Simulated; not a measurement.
# Single-point calculation of PdSO (part 1 of 2)

PdSO (slab, 3 atoms in the cell), computed with DFT, PBE0, plane waves, PAW, no spin polarisation.

The geometry comes from this level: r2SCAN. Figures and captions count atoms from 1; the log counts them from 0 in places.

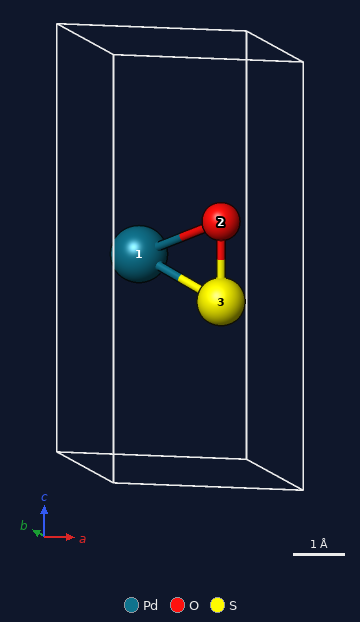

The structure as given in the input (ball-and-stick view of the cell of the calculation, with the vacuum cut short, seen slightly off an axis; atoms are numbered from 1 in the order of the input). An atom can appear more than once, as a periodic image.

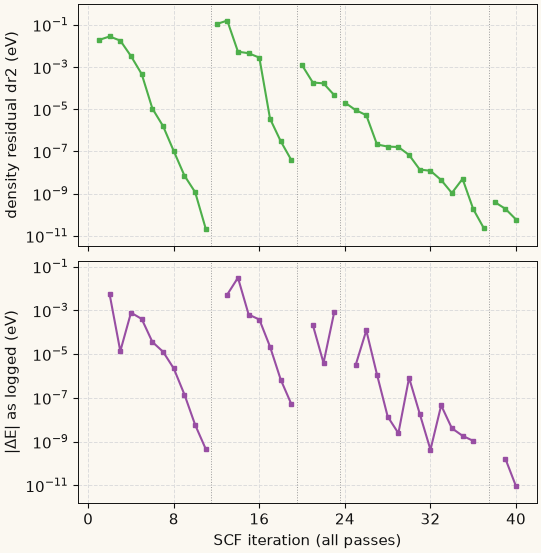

Convergence of the self-consistent field: density residual dr2 and size of the energy change against the SCF iteration. The run starts with a semilocal functional; after that each stretch between dotted lines is one SCF of the hybrid functional between two exact rebuilds of the exchange operator by the outer loop. Early passes are stopped at a loose threshold. The 5 passes take 3 to 14 iterations each, 40 in all.

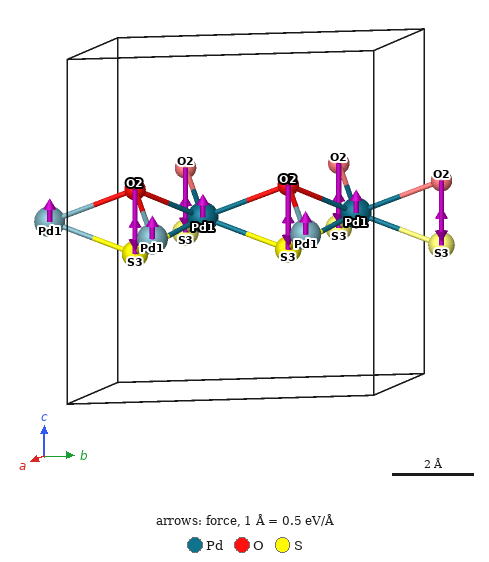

Forces on the atoms as pink arrows (ball-and-stick view of the 1 × 2 repeat of the cell, with the vacuum cut short, seen slightly off an axis; neighbours outside the cell are drawn fainter; atoms are numbered from 1 in the order of the input). The largest act on O2 (0.76 eV/Å); S3 (0.47 eV/Å); Pd1 (0.29 eV/Å). The geometry is not a stationary point of this energy.

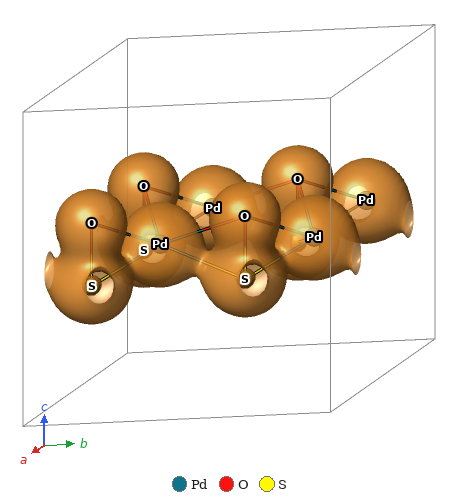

Isosurface of the valence charge density (pseudo) at 0.5 e/Å³ (orange), seen slightly off an axis. Sticks mark near contacts. At this value the density is joined into sheets; it holds about 80 % of the electrons treated as valence (semicore included). It is pinched off along the Pd–O (2.41 Å) contacts. On the grid the lowest density along these lines, outside the cores, is 1.6 e/Å³ (S–O, 1.61 Å), 0.62 e/Å³ (Pd–S, 2.33 Å) and 0.34 e/Å³ (Pd–O, 2.41 Å). Core electrons are frozen (PAW), so the fields are smoothed inside the atomic spheres.

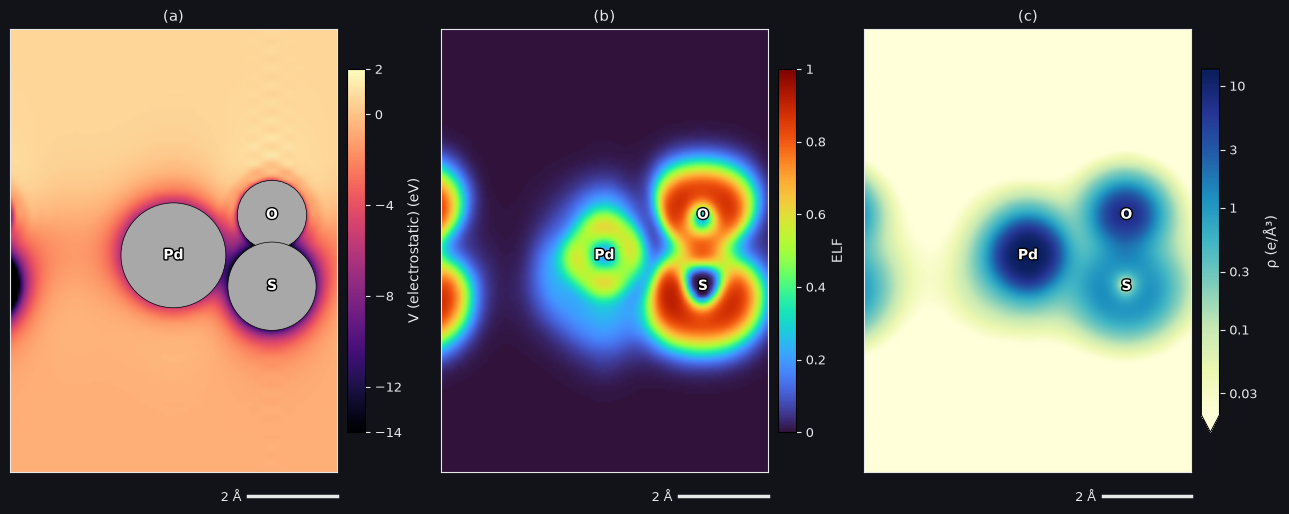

(a) electrostatic potential energy of an electron; (b) ELF; (c) valence pseudo-density on the (110) plane of the calculation cell, a cut from vacuum to vacuum. Grey discs, where drawn, cover atomic cores. The section cuts through Pd, O and S sites. Pd–S (2.33 Å): the density is about 0.62 e/Å³ at the midpoint; the ELF is about 0.30 at the midpoint. Pd–O (2.41 Å): ρ at the midpoint is about 0.35 e/Å³; the ELF is about 0.10 at the midpoint (ionic bonding with no shared pair). The density dies away to nearly zero in the vacuum. The strong features right at Pd lie inside the PAW spheres (semicore, d or f shells) and say nothing about bonding.

The input that produced these results follows, with the program's output.

### Input file
```yaml
crystal:
  lattice:
    - [3.8581942808, 0.0, 0.0]
    - [-1.9290971404, 3.3412942599, 0.0]
    - [0.0, 0.0, 29.5638845584]
  atoms:
    - { symbol: Pd, position: [0.3333333333, 0.6666666667, 0.3020434966] }
    - { symbol: O, position: [0.6666666667, 0.3333333333, 0.3328083495] }
    - { symbol: S, position: [0.6666666667, 0.3333333333, 0.2784246195] }
  periodic: [true, true, false]
kpoints:
  mp_grid: { grid: [6, 6, 1] }
hamiltonian:
  xc: pbe0
scf:
  occupations: { method: fermi_dirac, width: 0.02 }
  n_extra_bands: 4
output:
  forces: true
  stress: true
  eigenvalues: true
  write_density: true
  write_potential: true
  elf: true
  volumetric_format: npy
```

Launch command:
```bash
dft run input.yaml --threads 4 --pin off --max-ram 5529MiB --backend cpu --events-out ev --progress --plain --runs-dir out
```

### Output
```
Warning: output.stress: scf.convergence.dr2_threshold = 1e-7 eV (the SCF's general default) is looser than the 3e-10 eV advised for a printed stress (1e-10 eV for each atom of the cell: 3). What an SCF threshold leaves in a stress goes as its square root, and in the free energy as the threshold itself, and one threshold admits the most on a small cell: of the crystals measured, under no hybrid functional and no lock of the moments, on runs that ended without the residual-converged pass, on stresses that held no estimate of that error, the worst erred by over 100 MPa in a component at 1e-7 eV an atom and by under 5 at 1e-10. Set scf.convergence.dr2_threshold to 3e-10 eV or tighter. The threshold is an SCF's pass mark: one that does not reach it within its budget of iterations ends unconverged, or closes short of it on a stop that the run arms, and scf.convergence.dr2_threshold's page says what that costs each kind of run
Warning: output.stress: scf.exx.energy_threshold = 1e-6 eV is looser than the 3e-8 eV advised for a stress under a hybrid functional (1e-8 eV for each atom of the cell: 3). Every SCF of the exchange loop can meet its threshold on dr2 while the loop round them stops early: no threshold on dr2 bounds what that leaves in the stress. Set scf.exx.energy_threshold to 3e-8 eV or tighter. The threshold is the loop's pass mark: a loop that does not reach it within its budget of cycles ends unconverged, and scf.exx.energy_threshold's page has the law
scf.n_extra_bands = 4 over 15 filled bands (N_el = 30.0): the run solves 19 bands
Engine: dft, aarch64-unknown-linux-gnu
Pseudopotentials: kind: paw
Pseudopotential: Pd, paw, valence charge 18, recommended cutoff 420 eV (normal), Pd.paw
Pseudopotential: O, paw, valence charge 6, recommended cutoff 420 eV (normal), O.paw
Pseudopotential: S, paw, valence charge 6, recommended cutoff 420 eV (normal), S.paw
Functional definition: PBE0
  parameter a = 0.25
  parameter kappa = 0.804
  parameter beta = 0.06672455060314922
  exchange = (1 - a)*pbe_x(kappa = kappa, mu = beta*pi^2/3) + a*exact_x
  correlation = pbe_c(beta = beta)
Crystal: 3 atoms, lattice volume = 381.119 Å³
Basis set: ecut = 420 eV, 7467 PW (Γ), exchange–correlation on 54×54×400 points (8 copies of the dense FFT grid, shifted against one another)
Bands: 19, of which v1, the nominal top of the filled ones, is band 15 counted from 1 (14 counted from 0)
Symmetry: 6 space group operations
Space group: P3m1 (ITA 156), of the structure as read, at distance tolerance 7.3e-5 Å
k-points: 7 of 36 (time reversal used)
Non-local potential: Pd, projectors of the file, l = 0: 2, l = 1: 2, l = 2: 2, l = 3: 1
Non-local potential: O, projectors of the file, l = 0: 2, l = 1: 2, l = 2: 1
Non-local potential: S, projectors of the file, l = 0: 2, l = 1: 2, l = 2: 2
PAW form: soft (Blöchl's): semilocal exchange-correlation on the pseudo side does not see the compensation charge
PAW frozen core: Pd, regenerated for the run's functional, and the local potential with it (the file was generated under x = pbe(κ = 0.804, μ = 0.2195149727645171), c = pbe(β = 0.06672455060314922))
PAW frozen core: O, regenerated for the run's functional, and the local potential with it (the file was generated under x = pbe(κ = 0.804, μ = 0.2195149727645171), c = pbe(β = 0.06672455060314922))
PAW frozen core: S, regenerated for the run's functional, and the local potential with it (the file was generated under x = pbe(κ = 0.804, μ = 0.2195149727645171), c = pbe(β = 0.06672455060314922))
PAW one-centre angular grid: Pd, 590 points (default); XC on 64 Gauss nodes
PAW one-centre angular grid: O, 110 points (default); XC on 64 Gauss nodes
PAW one-centre angular grid: S, 110 points (default); XC on 64 Gauss nodes
Initial density: superposition of atomic densities (neutral atoms: chi_scale 0, normalization atom), corrected by the library's trained network
Initial wavefunctions: pseudopotential atomic-orbital guess
Functional: x = pbe(κ = 0.804, μ = 0.2195149727645171), c = pbe(β = 0.06672455060314922), warm-up for x = 0.75 pbe(κ = 0.804, μ = 0.2195149727645171) + 0.25 exact, c = pbe(β = 0.06672455060314922)
SCF iter   1: F=—  HF=-8439.939353 eV  |F-HF|=—  |Δ(HF+E_count)|=         —  Δρ=3.11e-3  dr2=1.92e-2  ethr=1.77e-3  ⟨swp⟩=18.3  Hψ=764  notcnv=0
preconditioner: auto → none  [insulator: Δε(μ)=0.535 eV  Ē_g=9.656 eV  σ=0.020 eV  W_gap=0.89  n_scr=16 (ndim 8)  ℏωp=8.9 eV  f_vac=0.834  D(μ)=2.56/eV (n_scr^D=10)]
SCF iter   2: F=—  HF=-8439.944848 eV  |F-HF|=—  |Δ(HF+E_count)|=   5.49e-3  Δρ=2.51e-3  dr2=2.81e-2  ethr=6.41e-5  ⟨swp⟩=6.3  Hψ=422  notcnv=0  defer=5
SCF iter   3: F=—  HF=-8439.944861 eV  |F-HF|=—  |Δ(HF+E_count)|=   1.36e-5  Δρ=1.81e-3  dr2=1.79e-2  ethr=6.41e-5  ⟨swp⟩=5.4  Hψ=398  notcnv=0  defer=7
SCF iter   4: F=—  HF=-8439.944079 eV  |F-HF|=—  |Δ(HF+E_count)|=   7.82e-4  Δρ=8.50e-4  dr2=3.30e-3  ethr=5.95e-5  ⟨swp⟩=4.3  Hψ=302  notcnv=0  defer=3
SCF iter   5: F=—  HF=-8439.944484 eV  |F-HF|=—  |Δ(HF+E_count)|=   4.05e-4  Δρ=2.32e-4  dr2=4.67e-4  ethr=1.10e-5  ⟨swp⟩=5.0  Hψ=349  notcnv=0  defer=5
iter 6 solved again at ethr=3.46e-8 eV; its pass at ethr=1.56e-6 eV (dr2=1.04e-5 eV) is discarded
SCF iter   6: F=—  HF=-8439.944520 eV  |F-HF|=—  |Δ(HF+E_count)|=   3.59e-5  Δρ=6.53e-5  dr2=1.08e-5  ethr=3.46e-8  ⟨swp⟩=3.9  Hψ=630  notcnv=0  defer=1
SCF iter   7: F=—  HF=-8439.944533 eV  |F-HF|=—  |Δ(HF+E_count)|=   1.28e-5  Δρ=2.10e-5  dr2=1.59e-6  ethr=3.46e-8  ⟨swp⟩=3.9  Hψ=302  notcnv=0  defer=3
SCF iter   8: F=—  HF=-8439.944535 eV  |F-HF|=—  |Δ(HF+E_count)|=   2.20e-6  Δρ=5.94e-6  dr2=1.04e-7  ethr=5.28e-9  ⟨swp⟩=4.0  Hψ=314  notcnv=0  defer=5
SCF iter   9: F=—  HF=-8439.944535 eV  |F-HF|=—  |Δ(HF+E_count)|=   1.41e-7  Δρ=1.30e-6  dr2=7.16e-9  ethr=3.47e-10  ⟨swp⟩=4.6  Hψ=350  notcnv=0  defer=3
SCF iter  10: F=—  HF=-8439.944535 eV  |F-HF|=—  |Δ(HF+E_count)|=   5.81e-9  Δρ=3.70e-7  dr2=1.18e-9  ethr=2.39e-11  ⟨swp⟩=3.3  Hψ=301  notcnv=0  defer=1
SCF iter  11: F=-8439.944535 eV  HF=-8439.944535 eV  |F-HF|=5.46e-12  |Δ(HF+E_count)|=  4.47e-10  Δρ=5.79e-8  dr2=2.09e-11  ethr=3.93e-12  ⟨swp⟩=3.3  Hψ=302  notcnv=0
SCF 1 converged in 11 iterations: F = -8439.944535 eV  dr2 = 2.09e-11
  greatest PAW one-centre occupation: 1.000 electrons in one spin orbital (limit 2), on the Pd atom at site 0 (counted from 0), in its partial waves of l = 0
Initial density: handed on by an earlier stage of this run
Initial wavefunctions: those handed on with the density
Functional: x = 0.75 pbe(κ = 0.804, μ = 0.2195149727645171) + 0.25 exact, c = pbe(β = 0.06672455060314922)
Exchange kernel: α = 0.2500, full range, Wigner–Seitz truncation, v(0) = 19522.3411 eV·Å³, q-mesh 6×6×1, nearest image of the exchange supercell L = 23.15 Å, pair-density grid 20×20×144, without the augmentation charges, whose exchange is taken in its separable form by FFT convolution over the k-point mesh (sized by the pseudopotential files, 24×24×200 at the most)
Frozen-core exchange: fock
iter 1 solved again at ethr=3.31e-4 eV; its pass at ethr=1.00e-1 eV (dr2=9.93e-2 eV) is discarded
```

The PBE0 single point behind this (3 atoms in its input) took 2.5 min (wall time) on 4 threads of Arm Neoverse V1, with a peak memory of 2.5 GiB. The host was shared, and the program was a development build.
